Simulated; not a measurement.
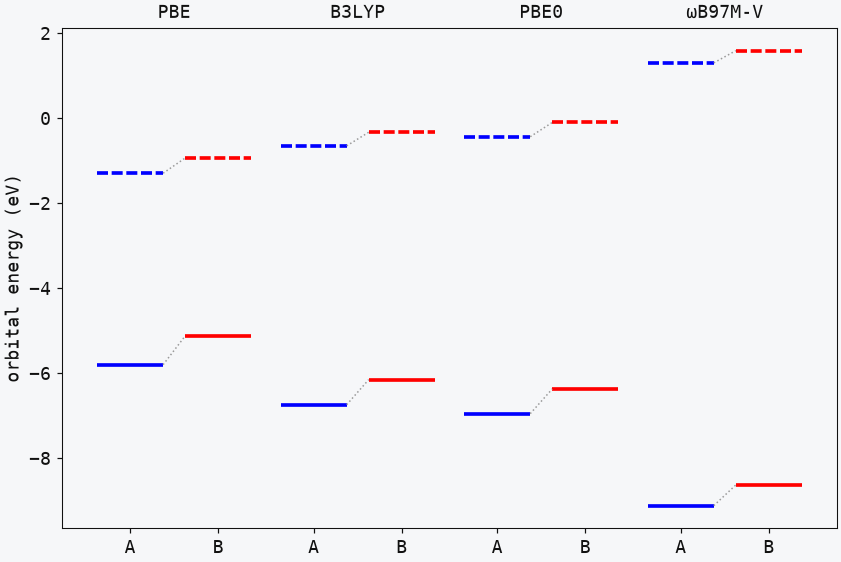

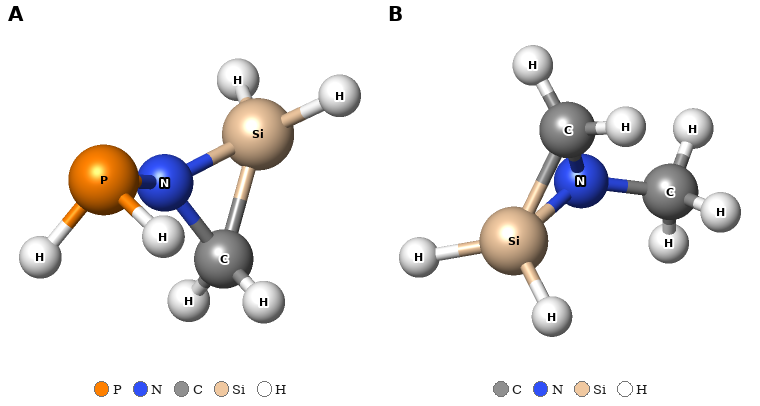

One change: A, CH₆NPSi (SMILES PN1C[SiH2]1), becomes B, C₂H₇NSi (SMILES CN1C[SiH2]1). PH₂ on N is replaced by CH₃. HOMO (solid) and LUMO (dashed) computed in def2-TZVPP at PBE0-D4/def2-TZVP geometries, both minima by their frequencies, gas phase. Empty levels above zero depend strongly on the basis.

### What does the change do to HOMO and LUMO?

PBE: the HOMO rises by 0.67 eV, the LUMO rises by 0.36 eV, and the separation goes from 4.51 to 4.19 eV. B3LYP: the HOMO rises by 0.59 eV, the LUMO rises by 0.32 eV, and the separation goes from 6.09 to 5.82 eV. PBE0: the HOMO rises by 0.58 eV, the LUMO rises by 0.34 eV, and the separation goes from 6.52 to 6.27 eV. ωB97M-V: the HOMO rises by 0.49 eV, the LUMO rises by 0.29 eV, and the separation goes from 10.42 to 10.22 eV.

### Do the functionals agree on the effect?

They agree on the direction for both levels; the HOMO shift lies between 0.49 and 0.67 eV and the LUMO shift between 0.29 and 0.36 eV, while the separations themselves differ by up to 6.0 eV between functionals.
